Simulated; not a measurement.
## Geometry relaxation of MgPdC$_{2}$N$_{2}$ (part 1 of 2)

System: MgPdC$_{2}$N$_{2}$ (12 atoms in the cell).
Method: DFT PBE, scalar-relativistic, plane waves, PAW, no spin polarisation.

The structure was made by a generator, so it may or may not be a known phase. Figures and captions count atoms from 1; the log counts them from 0 in places.

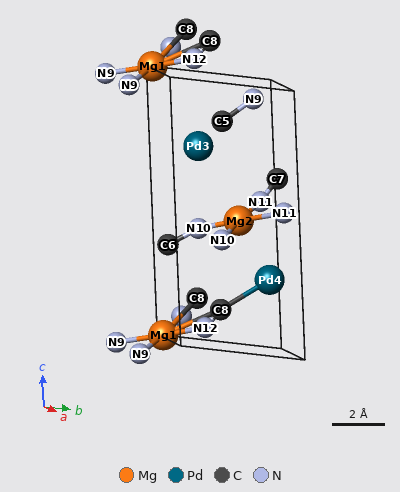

*The structure as given in the input (ball-and-stick view of the cell of the calculation, set on other vectors, seen slightly off an axis; bonded neighbours outside the cell are drawn too; atoms are numbered from 1 in the order of the input).*

Input file
```yaml
crystal:
  lattice:
    - [3.0587375821, -0.0488767829, -0.0497239596]
    - [1.4477964674, -5.6305250513, -0.1914359941]
    - [1.2136472483, -1.6085278651, -10.2246622468]
  atoms:
    - { symbol: Mg, position: [-0.0221844247, -0.0375900627, 0.0019473989] }
    - { symbol: Mg, position: [0.5596470009, 0.4824051589, 0.4911610924] }
    - { symbol: Pd, position: [0.3137682094, 0.7764765046, 0.7511003772] }
    - { symbol: Pd, position: [0.7736512764, 0.2547860906, 0.2835450257] }
    - { symbol: C, position: [0.2618619139, 0.4577454454, 0.8332982846] }
    - { symbol: C, position: [0.8822148179, 0.9204480294, 0.3467765259] }
    - { symbol: C, position: [0.1889095521, 0.108834623, 0.6554770136] }
    - { symbol: C, position: [0.6334097538, 0.6186604323, 0.1444067487] }
    - { symbol: "N", position: [0.3565116559, 0.2247254971, 0.9345308766] }
    - { symbol: "N", position: [0.8889450256, 0.7078624131, 0.4268583409] }
    - { symbol: "N", position: [0.0436809278, 0.2541781496, 0.5634003145] }
    - { symbol: "N", position: [0.6195842911, 0.7314677187, 0.0674980008] }
basis:
  ecutwfc: 420
kpoints:
  mp_grid: { grid: [8, 4, 2] }
hamiltonian:
  xc: pbe
scf:
  occupations: { method: gaussian, width: 0.2 }
  lower_state_search: "off"
output:
  forces: true
  stress: true
  eigenvalues: true
relax:
  adjacent_minimum: "off"
  f_tol: 0.025
  max_steps: 60
  cell: { stress_tol: 0.25 }
```

Machine: 1 thread of Intel Xeon (Granite Rapids), 12 GiB of memory available, shared host.

Run as:
```bash
dft run input.yaml --threads 1 --pin off --max-ram 2560MiB --backend cpu --events-out ev --progress --plain --runs-dir out
```

What the program printed
```
Engine: dft, x86_64-unknown-linux-gnu
Pseudopotentials: kind: paw
Pseudopotential: Mg, paw, valence charge 10, recommended cutoff 420 eV (normal), Mg.paw
Pseudopotential: Pd, paw, valence charge 18, recommended cutoff 420 eV (normal), Pd.paw
Pseudopotential: C, paw, valence charge 4, recommended cutoff 420 eV (normal), C.paw
Pseudopotential: N, paw, valence charge 5, recommended cutoff 420 eV (normal), N.paw
Functional definition: PBE
  parameter kappa = 0.804
  parameter beta = 0.06672455060314922
  exchange = pbe_x(kappa = kappa, mu = beta*pi^2/3)
  correlation = pbe_c(beta = beta)
Crystal: 12 atoms, lattice volume = 174.214 Å³
Basis set: ecut = 420 eV, 3393 PW (Γ), exchange–correlation on 48×80×144 points (8 copies of the dense FFT grid, shifted against one another)
Bands: 58, of which v1, the nominal top of the filled ones, is band 46 counted from 1 (45 counted from 0)
Symmetry: 1 space group operations
Space group: P1 (ITA 1), of the structure as read, at distance tolerance 5.6e-5 Å
k-points: 36 of 64 (time reversal used)
Non-local potential: Mg, projectors of the file, l = 0: 3, l = 1: 2, l = 2: 1
Non-local potential: Pd, projectors of the file, l = 0: 2, l = 1: 2, l = 2: 2, l = 3: 1
Non-local potential: C, projectors of the file, l = 0: 2, l = 1: 2, l = 2: 1
Non-local potential: N, projectors of the file, l = 0: 2, l = 1: 2, l = 2: 1
PAW form: soft (Blöchl's): semilocal exchange-correlation on the pseudo side does not see the compensation charge
PAW one-centre angular grid: Mg, 110 points (default); XC on 64 Gauss nodes
PAW one-centre angular grid: Pd, 590 points (default); XC on 64 Gauss nodes
PAW one-centre angular grid: C, 110 points (default); XC on 64 Gauss nodes
PAW one-centre angular grid: N, 110 points (default); XC on 64 Gauss nodes
Initial density: superposition of atomic densities (neutral atoms: chi_scale 0, normalization atom), corrected by the library's trained network
Initial wavefunctions: pseudopotential atomic-orbital guess
Functional: x = pbe(κ = 0.804, μ = 0.2195149727645171), c = pbe(β = 0.06672455060314922)
SCF iter   1: F=—  HF=-20321.872798 eV  |F-HF|=—  |Δ(HF+E_count)|=         —  Δρ=1.01e-2  dr2=2.34e-1  ethr=1.77e-3  ⟨swp⟩=6.0  Hψ=8219  notcnv=0
preconditioner: auto → LDOS  [metal: Δε(μ)=0.048 eV  Ē_g=10.027 eV  σ=0.200 eV  W_gap=0.13  n_scr=42 (ndim 8)  ℏωp=21.8 eV  f_vac=0.037  D(μ)=1.50/eV (n_scr^D=8)  β→1.0]
SCF iter   2: F=—  HF=-20321.896499 eV  |F-HF|=—  |Δ(HF+E_count)|=   2.37e-2  Δρ=9.82e-3  dr2=2.94e-1  ethr=2.55e-4  ⟨swp⟩=2.0  Hψ=3753  notcnv=0  defer=157
SCF iter   3: F=—  HF=-20321.851262 eV  |F-HF|=—  |Δ(HF+E_count)|=   4.52e-2  Δρ=4.74e-3  dr2=6.93e-2  ethr=2.55e-4  ⟨swp⟩=2.0  Hψ=3094  notcnv=0  defer=157
SCF iter   4: F=—  HF=-20321.843513 eV  |F-HF|=—  |Δ(HF+E_count)|=   7.75e-3  Δρ=1.33e-3  dr2=5.11e-3  ethr=7.53e-5  ⟨swp⟩=1.1  Hψ=2415  notcnv=0  defer=1
SCF iter   5: F=—  HF=-20321.842937 eV  |F-HF|=—  |Δ(HF+E_count)|=   5.76e-4  Δρ=3.25e-4  dr2=1.55e-4  ethr=5.55e-6  ⟨swp⟩=2.0  Hψ=2775  notcnv=0  defer=1
SCF iter   6: F=—  HF=-20321.842973 eV  |F-HF|=—  |Δ(HF+E_count)|=   3.56e-5  Δρ=1.51e-4  dr2=3.40e-5  ethr=1.68e-7  ⟨swp⟩=2.0  Hψ=2936  notcnv=0  defer=1
SCF iter   7: F=—  HF=-20321.842970 eV  |F-HF|=—  |Δ(HF+E_count)|=   2.87e-6  Δρ=5.27e-5  dr2=4.75e-6  ethr=3.69e-8  ⟨swp⟩=2.0  Hψ=2925  notcnv=0  defer=1
SCF iter   8: F=—  HF=-20321.842972 eV  |F-HF|=—  |Δ(HF+E_count)|=   1.84e-6  Δρ=1.75e-5  dr2=4.59e-7  ethr=5.17e-9  ⟨swp⟩=2.0  Hψ=2772  notcnv=0  defer=1
SCF iter   9: F=-20321.842972 eV  HF=-20321.842972 eV  |F-HF|=2.45e-8  |Δ(HF+E_count)|=   3.07e-7  Δρ=6.19e-6  dr2=5.87e-8  ethr=1.09e-10  ⟨swp⟩=9.7  Hψ=8178  notcnv=0
SCF 1 converged in 9 iterations: F = -20321.842972 eV  dr2 = 5.87e-8
  greatest PAW one-centre occupation: 1.000 electrons in one spin orbital (limit 2), on the Mg atom at site 1 (counted from 0), in its partial waves of l = 1
relax step   1: F+E_penalty+E_count = -20321.84297223 eV  Δ(F+E_penalty+E_count) = +0.000e0 eV  max|allowed force component| = 5.333e1 eV/Å  Δτ_max = 0.0000 Å  P = +14.467 GPa  Ω = 174.214 Å³  (9 SCF iters, dr2 threshold 1.00e-7 eV, accepted)
Crystal: 12 atoms, lattice volume = 178.189 Å³
Basis set: ecut = 420 eV, 3471 PW (Γ), exchange–correlation on 48×80×144 points (8 copies of the dense FFT grid, shifted against one another)
Initial density: handed on by an earlier stage of this run
Initial wavefunctions: those handed on with the density
SCF iter   1: F=—  HF=-20333.604904 eV  |F-HF|=—  |Δ(HF+E_count)|=         —  Δρ=6.65e-2  dr2=5.89e0  ethr=3.10e-3  ⟨swp⟩=5.9  Hψ=8560  notcnv=0
preconditioner: auto → LDOS  [metal: Δε(μ)=0.012 eV  Ē_g=9.784 eV  σ=0.200 eV  W_gap=0.03  n_scr=42 (ndim 8)  ℏωp=21.5 eV  f_vac=0.054  D(μ)=1.22/eV (n_scr^D=2)  β→1.0]
SCF iter   2: F=—  HF=-20333.182237 eV  |F-HF|=—  |Δ(HF+E_count)|=   4.23e-1  Δρ=4.47e-2  dr2=4.20e0  ethr=3.10e-3  ⟨swp⟩=3.0  Hψ=5172  notcnv=0  defer=132
SCF iter   3: F=—  HF=-20332.074225 eV  |F-HF|=—  |Δ(HF+E_count)|=    1.11e0  Δρ=1.48e-2  dr2=4.88e-1  ethr=3.10e-3  ⟨swp⟩=3.0  Hψ=3773  notcnv=0  defer=129
SCF iter   4: F=—  HF=-20331.981458 eV  |F-HF|=—  |Δ(HF+E_count)|=   9.28e-2  Δρ=3.55e-3  dr2=2.62e-2  ethr=5.30e-4  ⟨swp⟩=2.0  Hψ=3703  notcnv=0  defer=129
SCF iter   5: F=—  HF=-20331.978894 eV  |F-HF|=—  |Δ(HF+E_count)|=   2.56e-3  Δρ=1.14e-3  dr2=2.60e-3  ethr=2.85e-5  ⟨swp⟩=2.0  Hψ=3048  notcnv=0  defer=129
SCF iter   6: F=—  HF=-20331.978745 eV  |F-HF|=—  |Δ(HF+E_count)|=   1.49e-4  Δρ=2.95e-4  dr2=9.87e-5  ethr=2.82e-6  ⟨swp⟩=2.0  Hψ=2622  notcnv=0  defer=129
SCF iter   7: F=—  HF=-20331.978779 eV  |F-HF|=—  |Δ(HF+E_count)|=   3.43e-5  Δρ=1.32e-4  dr2=3.69e-5  ethr=1.07e-7  ⟨swp⟩=2.0  Hψ=2995  notcnv=0  defer=129
SCF iter   8: F=—  HF=-20331.978779 eV  |F-HF|=—  |Δ(HF+E_count)|=   4.72e-7  Δρ=4.96e-5  dr2=5.32e-6  ethr=4.02e-8  ⟨swp⟩=2.0  Hψ=3034  notcnv=0  defer=129
SCF iter   9: F=—  HF=-20331.978779 eV  |F-HF|=—  |Δ(HF+E_count)|=   5.92e-7  Δρ=2.70e-5  dr2=1.75e-6  ethr=1.30e-9  ⟨swp⟩=11.7  Hψ=9370  notcnv=0
SCF iter  10: F=-20331.978779 eV  HF=-20331.978779 eV  |F-HF|=5.00e-8  |Δ(HF+E_count)|=   1.58e-8  Δρ=7.62e-6  dr2=1.21e-7  ethr=1.30e-9  ⟨swp⟩=4.0  Hψ=6491  notcnv=0
SCF 2 converged in 10 iterations: F = -20331.978779 eV  dr2 = 1.21e-7
[... from here on the iterations of each SCF are left out, up to the last one ...]
relax step   2: F+E_penalty+E_count = -20331.97877921 eV  Δ(F+E_penalty+E_count) = -1.014e1 eV  max|allowed force component| = 5.232e0 eV/Å  Δτ_max = 0.1989 Å  P = -3.316 GPa  Ω = 178.189 Å³  energy of the carried Pulay correction = -8.344e-3 eV  (10 SCF iters, dr2 threshold 1.20e-6 eV, accepted)
Crystal: 12 atoms, lattice volume = 179.712 Å³
Basis set: ecut = 420 eV, 3507 PW (Γ), exchange–correlation on 48×80×144 points (8 copies of the dense FFT grid, shifted against one another)
preconditioner: auto → LDOS  [metal: Δε(μ)=0.011 eV  Ē_g=9.942 eV  σ=0.200 eV  W_gap=0.03  n_scr=42 (ndim 8)  ℏωp=21.5 eV  f_vac=0.038  D(μ)=1.13/eV (n_scr^D=2)  β→1.0]
SCF 3 converged in 8 iterations: F = -20332.581524 eV  dr2 = 6.94e-7
relax step   3: F+E_penalty+E_count = -20332.58152409 eV  Δ(F+E_penalty+E_count) = -6.027e-1 eV  max|allowed force component| = 5.279e0 eV/Å  Δτ_max = 0.1200 Å  P = -3.103 GPa  Ω = 179.712 Å³  energy of the carried Pulay correction = -1.149e-2 eV  (8 SCF iters, dr2 threshold 1.20e-6 eV, accepted)
Crystal: 12 atoms, lattice volume = 181.603 Å³
Basis set: ecut = 420 eV, 3545 PW (Γ), exchange–correlation on 48×80×144 points (8 copies of the dense FFT grid, shifted against one another)
preconditioner: auto → LDOS  [metal: Δε(μ)=0.209 eV  Ē_g=10.109 eV  σ=0.200 eV  W_gap=0.45  n_scr=44 (ndim 8)  ℏωp=21.3 eV  f_vac=0.060  D(μ)=0.89/eV (n_scr^D=2)  β→1.0]
SCF 4 converged in 8 iterations: F = -20333.147652 eV  dr2 = 8.83e-7
relax step   4: F+E_penalty+E_count = -20333.14765228 eV  Δ(F+E_penalty+E_count) = -5.661e-1 eV  max|allowed force component| = 4.180e0 eV/Å  Δτ_max = 0.1718 Å  P = -1.835 GPa  Ω = 181.603 Å³  energy of the carried Pulay correction = -1.536e-2 eV  (8 SCF iters, dr2 threshold 1.20e-6 eV, accepted)
Crystal: 12 atoms, lattice volume = 183.623 Å³
Basis set: ecut = 420 eV, 3587 PW (Γ), exchange–correlation on 48×80×144 points (8 copies of the dense FFT grid, shifted against one another)
preconditioner: auto → LDOS  [metal: Δε(μ)=0.086 eV  Ē_g=10.191 eV  σ=0.200 eV  W_gap=0.24  n_scr=44 (ndim 8)  ℏωp=21.2 eV  f_vac=0.077  D(μ)=1.04/eV (n_scr^D=2)  β→1.0]
SCF 5 converged in 8 iterations: F = -20333.579437 eV  dr2 = 1.47e-7
relax step   5: F+E_penalty+E_count = -20333.57943692 eV  Δ(F+E_penalty+E_count) = -4.318e-1 eV  max|allowed force component| = 1.660e0 eV/Å  Δτ_max = 0.1483 Å  P = -0.997 GPa  Ω = 183.623 Å³  energy of the carried Pulay correction = -1.945e-2 eV  (8 SCF iters, dr2 threshold 1.20e-6 eV, accepted)
Crystal: 12 atoms, lattice volume = 183.481 Å³
Basis set: ecut = 420 eV, 3581 PW (Γ), exchange–correlation on 48×80×144 points (8 copies of the dense FFT grid, shifted against one another)
preconditioner: auto → LDOS  [metal: Δε(μ)=0.125 eV  Ē_g=10.253 eV  σ=0.200 eV  W_gap=0.32  n_scr=46 (ndim 8)  ℏωp=21.2 eV  f_vac=0.101  D(μ)=0.97/eV (n_scr^D=2)  β→1.0]
SCF 6 converged in 8 iterations: F = -20333.691670 eV  dr2 = 1.84e-7
relax step   6: F+E_penalty+E_count = -20333.69166999 eV  Δ(F+E_penalty+E_count) = -1.122e-1 eV  max|allowed force component| = 1.192e-1 eV/Å  Δτ_max = 0.1776 Å  P = -0.113 GPa  Ω = 183.481 Å³  energy of the carried Pulay correction = -1.917e-2 eV  (8 SCF iters, dr2 threshold 1.20e-6 eV, accepted)
Crystal: 12 atoms, lattice volume = 183.910 Å³
Basis set: ecut = 420 eV, 3589 PW (Γ), exchange–correlation on 48×80×144 points (8 copies of the dense FFT grid, shifted against one another)
preconditioner: auto → LDOS  [metal: Δε(μ)=0.104 eV  Ē_g=10.255 eV  σ=0.200 eV  W_gap=0.27  n_scr=46 (ndim 8)  ℏωp=21.2 eV  f_vac=0.107  D(μ)=1.00/eV (n_scr^D=2)  β→1.0]
SCF 7 converged in 7 iterations: F = -20333.692338 eV  dr2 = 2.55e-7
relax step   7: F+E_penalty+E_count = -20333.69233838 eV  Δ(F+E_penalty+E_count) = -6.684e-4 eV  max|allowed force component| = 2.028e-1 eV/Å  Δτ_max = 0.0662 Å  P = +0.024 GPa  Ω = 183.910 Å³  energy of the carried Pulay correction = -2.003e-2 eV  (7 SCF iters, dr2 threshold 8.88e-7 eV, accepted)
Crystal: 12 atoms, lattice volume = 183.843 Å³
preconditioner: auto → LDOS  [metal: Δε(μ)=0.114 eV  Ē_g=10.260 eV  σ=0.200 eV  W_gap=0.30  n_scr=46 (ndim 8)  ℏωp=21.2 eV  f_vac=0.105  D(μ)=0.98/eV (n_scr^D=2)  β→1.0]
SCF 8 converged in 6 iterations: F = -20333.696047 eV  dr2 = 7.86e-8
relax step   8: F+E_penalty+E_count = -20333.69604736 eV  Δ(F+E_penalty+E_count) = -3.709e-3 eV  max|allowed force component| = 6.261e-2 eV/Å  Δτ_max = 0.0215 Å  P = +0.024 GPa  Ω = 183.843 Å³  energy of the carried Pulay correction = -1.990e-2 eV  (6 SCF iters, dr2 threshold 1.20e-6 eV, accepted)
Crystal: 12 atoms, lattice volume = 183.812 Å³
Basis set: ecut = 420 eV, 3591 PW (Γ), exchange–correlation on 48×80×144 points (8 copies of the dense FFT grid, shifted against one another)
preconditioner: auto → LDOS  [metal: Δε(μ)=0.112 eV  Ē_g=10.255 eV  σ=0.200 eV  W_gap=0.30  n_scr=46 (ndim 8)  ℏωp=21.2 eV  f_vac=0.104  D(μ)=1.00/eV (n_scr^D=2)  β→1.0]
SCF 9 converged in 6 iterations: F = -20333.696625 eV  dr2 = 3.72e-8
relax step   9: F+E_penalty+E_count = -20333.69662518 eV  Δ(F+E_penalty+E_count) = -5.778e-4 eV  max|allowed force component| = 5.914e-2 eV/Å  Δτ_max = 0.0097 Å  P = -0.032 GPa  Ω = 183.812 Å³  energy of the carried Pulay correction = -1.983e-2 eV  (6 SCF iters, dr2 threshold 2.45e-7 eV, accepted)
Crystal: 12 atoms, lattice volume = 183.826 Å³
preconditioner: auto → LDOS  [metal: Δε(μ)=0.104 eV  Ē_g=10.257 eV  σ=0.200 eV  W_gap=0.28  n_scr=46 (ndim 8)  ℏωp=21.2 eV  f_vac=0.104  D(μ)=1.01/eV (n_scr^D=2)  β→1.0]
SCF 10 converged in 6 iterations: F = -20333.696820 eV  dr2 = 2.09e-7
relax step  10: F+E_penalty+E_count = -20333.69682033 eV  Δ(F+E_penalty+E_count) = -1.952e-4 eV  max|allowed force component| = 9.742e-3 eV/Å  Δτ_max = 0.0173 Å  P = -0.005 GPa  Ω = 183.826 Å³  energy of the carried Pulay correction = -1.986e-2 eV  (6 SCF iters, dr2 threshold 2.19e-7 eV, accepted)
Basis set: ecut = 420 eV, 3581 PW (Γ), exchange–correlation on 48×80×150 points (8 copies of the dense FFT grid, shifted against one another)
Initial wavefunctions: pseudopotential atomic-orbital guess (no wavefunctions were taken with the density)
preconditioner: auto → LDOS  [metal: Δε(μ)=0.105 eV  Ē_g=10.256 eV  σ=0.200 eV  W_gap=0.28  n_scr=46 (ndim 8)  ℏωp=21.2 eV  f_vac=0.104  D(μ)=1.01/eV (n_scr^D=2)  β→1.0]
SCF 11 converged in 7 iterations: F = -20333.727893 eV  dr2 = 2.22e-10
relax step  11: F+E_penalty+E_count = -20333.72789325 eV  Δ(F+E_penalty+E_count) = -3.107e-2 eV  max|allowed force component| = 1.197e-2 eV/Å  Δτ_max = 0.0000 Å  P = +0.225 GPa  Ω = 183.826 Å³  stress off target by 4.36e-1 GPa  SCF on the basis re-selected at this cell (its energy is not comparable with the rows above)  (7 SCF iters)
basis re-selected at this cell: Δ(F+E_penalty+E_count) = -3.107e-2 eV, ΔP = +0.230 GPa vs the last step (what re-selecting the basis moved, of the pressure what is left beyond the Pulay correction that the steps carried, after the strain that the cell walked since its last selection, with what the two solves' SCF thresholds leave and, on support functions, any second-order correction that the steps lacked; it is no measure of the basis error at this ecutwfc). The dense FFT grid was sized anew with the basis: this SCF ran on 24×40×75 points, the steps before it on 24×40×72, so part of this shift can come from that change (see relax.cell in the input reference). This SCF's stress stands 4.36e-1 GPa from its target on what of the cell is left free (relax.cell.stress_tol is 2.50e-1 GPa) and its largest allowed force component is 1.20e-2 eV/Å (relax.f_tol is 2.50e-2 eV/Å): not within both, so this SCF does not close the relaxation
Crystal: 12 atoms, lattice volume = 185.310 Å³
Basis set: ecut = 420 eV, 3607 PW (Γ), exchange–correlation on 48×80×150 points (8 copies of the dense FFT grid, shifted against one another)
preconditioner: auto → LDOS  [metal: Δε(μ)=0.027 eV  Ē_g=10.249 eV  σ=0.200 eV  W_gap=0.08  n_scr=46 (ndim 8)  ℏωp=21.1 eV  f_vac=0.116  D(μ)=0.98/eV (n_scr^D=2)  β→1.0]
SCF 12 converged in 7 iterations: F = -20333.729666 eV  dr2 = 1.12e-7
relax step  12: F+E_penalty+E_count = -20333.72966551 eV  Δ(F+E_penalty+E_count) = -1.772e-3 eV  max|allowed force component| = 2.561e-2 eV/Å  Δτ_max = 0.0258 Å  P = +0.139 GPa  Ω = 185.310 Å³  energy of the carried Pulay correction = -3.200e-3 eV  (7 SCF iters, dr2 threshold 4.76e-7 eV, accepted)
Crystal: 12 atoms, lattice volume = 187.520 Å³
Basis set: ecut = 420 eV, 3659 PW (Γ), exchange–correlation on 48×80×150 points (8 copies of the dense FFT grid, shifted against one another)
preconditioner: auto → LDOS  [metal: Δε(μ)=0.082 eV  Ē_g=10.233 eV  σ=0.200 eV  W_gap=0.23  n_scr=48 (ndim 8)  ℏωp=21.0 eV  f_vac=0.126  D(μ)=0.94/eV (n_scr^D=2)  β→1.0]
SCF 13 converged in 7 iterations: F = -20333.726688 eV  dr2 = 7.14e-8
relax step  13: F+E_penalty+E_count = -20333.72668785 eV  Δ(F+E_penalty+E_count) = +2.978e-3 eV  max|allowed force component| = 4.854e-2 eV/Å  Δτ_max = 0.0192 Å  P = -0.023 GPa  Ω = 187.520 Å³  energy of the carried Pulay correction = -8.263e-3 eV  (7 SCF iters, dr2 threshold 2.17e-7 eV, accepted)
Crystal: 12 atoms, lattice volume = 187.449 Å³
Basis set: ecut = 420 eV, 3657 PW (Γ), exchange–correlation on 48×80×150 points (8 copies of the dense FFT grid, shifted against one another)
preconditioner: auto → LDOS  [metal: Δε(μ)=0.060 eV  Ē_g=10.230 eV  σ=0.200 eV  W_gap=0.17  n_scr=48 (ndim 8)  ℏωp=21.0 eV  f_vac=0.124  D(μ)=0.94/eV (n_scr^D=2)  β→1.0]
SCF 14 converged in 6 iterations: F = -20333.727125 eV  dr2 = 4.53e-8
relax step  14: F+E_penalty+E_count = -20333.72712545 eV  Δ(F+E_penalty+E_count) = -4.376e-4 eV  max|allowed force component| = 9.790e-3 eV/Å  Δτ_max = 0.0069 Å  P = -0.021 GPa  Ω = 187.449 Å³  energy of the carried Pulay correction = -8.081e-3 eV  (6 SCF iters, dr2 threshold 1.47e-7 eV, accepted)
iter 1 solved again at ethr=1.59e-7 eV; its pass at ethr=3.10e-3 eV (dr2=1.46e-4 eV) is discarded
SCF iter   1: F=—  HF=-20333.737378 eV  |F-HF|=—  |Δ(HF+E_count)|=         —  Δρ=2.07e-4  dr2=8.12e-6  ethr=1.59e-7  ⟨swp⟩=3.4  Hψ=13637  notcnv=0
preconditioner: auto → LDOS  [metal: Δε(μ)=0.061 eV  Ē_g=10.230 eV  σ=0.200 eV  W_gap=0.17  n_scr=48 (ndim 8)  ℏωp=21.0 eV  f_vac=0.124  D(μ)=0.94/eV (n_scr^D=2)  β→1.0]
SCF iter   2: F=—  HF=-20333.738114 eV  |F-HF|=—  |Δ(HF+E_count)|=   7.36e-4  Δρ=4.68e-5  dr2=4.22e-6  ethr=8.83e-9  ⟨swp⟩=2.0  Hψ=3177  notcnv=0
SCF iter   3: F=—  HF=-20333.738114 eV  |F-HF|=—  |Δ(HF+E_count)|=   8.01e-7  Δρ=3.99e-5  dr2=4.04e-6  ethr=4.59e-9  ⟨swp⟩=2.0  Hψ=3151  notcnv=0
SCF iter   4: F=—  HF=-20333.738113 eV  |F-HF|=—  |Δ(HF+E_count)|=   1.20e-7  Δρ=1.17e-5  dr2=2.90e-7  ethr=4.39e-9  ⟨swp⟩=1.0  Hψ=2089  notcnv=0
SCF iter   5: F=—  HF=-20333.738113 eV  |F-HF|=—  |Δ(HF+E_count)|=   6.63e-8  Δρ=3.78e-6  dr2=2.78e-8  ethr=3.15e-10  ⟨swp⟩=2.0  Hψ=2744  notcnv=0
SCF iter   6: F=-20333.738113 eV  HF=-20333.738113 eV  |F-HF|=1.19e-9  |Δ(HF+E_count)|=   4.05e-9  Δρ=8.07e-7  dr2=1.52e-9  ethr=3.26e-12  ⟨swp⟩=3.7  Hψ=8499  notcnv=0
SCF 15 converged in 6 iterations: F = -20333.738113 eV  dr2 = 1.52e-9
relax step  15: F+E_penalty+E_count = -20333.73811333 eV  Δ(F+E_penalty+E_count) = -1.099e-2 eV  max|allowed force component| = 8.504e-3 eV/Å  Δτ_max = 0.0000 Å  P = +0.016 GPa  Ω = 187.449 Å³  stress off target by 1.50e-1 GPa  SCF on the basis re-selected at this cell (its energy is not comparable with the rows above)  (6 SCF iters)
```

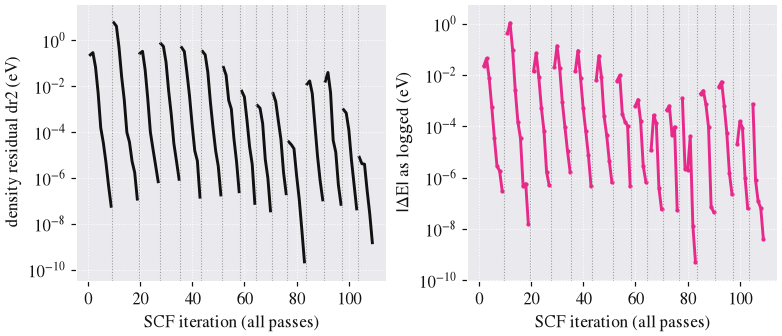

*Convergence of the self-consistent field: density residual dr2 and size of the energy change against the SCF iteration. The dotted lines part the SCF passes of the relaxation: geometry steps, rejected trials and re-solves on a re-selected basis.*

The 15 passes take 6 to 10 iterations each, 109 in all.

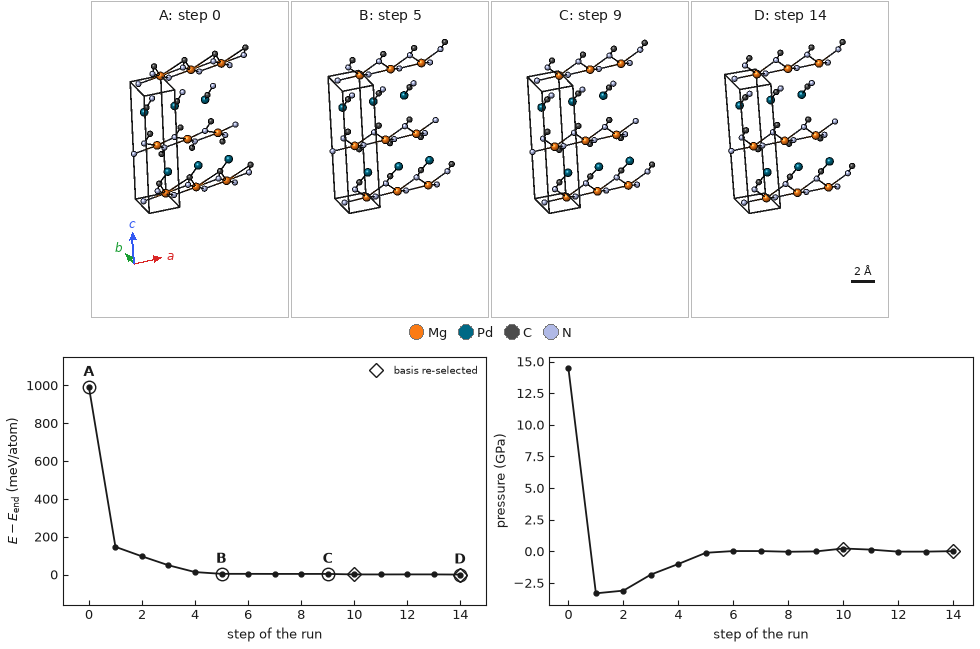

*Frames of the relaxation (ball-and-stick view of the cell of the calculation, repeated 3 × 1 × 1, with bonded neighbours outside it, seen slightly off an axis) above the curves, on which the letters mark them (the first geometry is step 0 here and step 1 in the log).*

The PBE cell relaxation behind this (12 atoms in its input) needed 3.7 min (wall time) on one thread of Intel Xeon 6975P-C (Granite Rapids). The machine was shared with other jobs. The program was a development build.
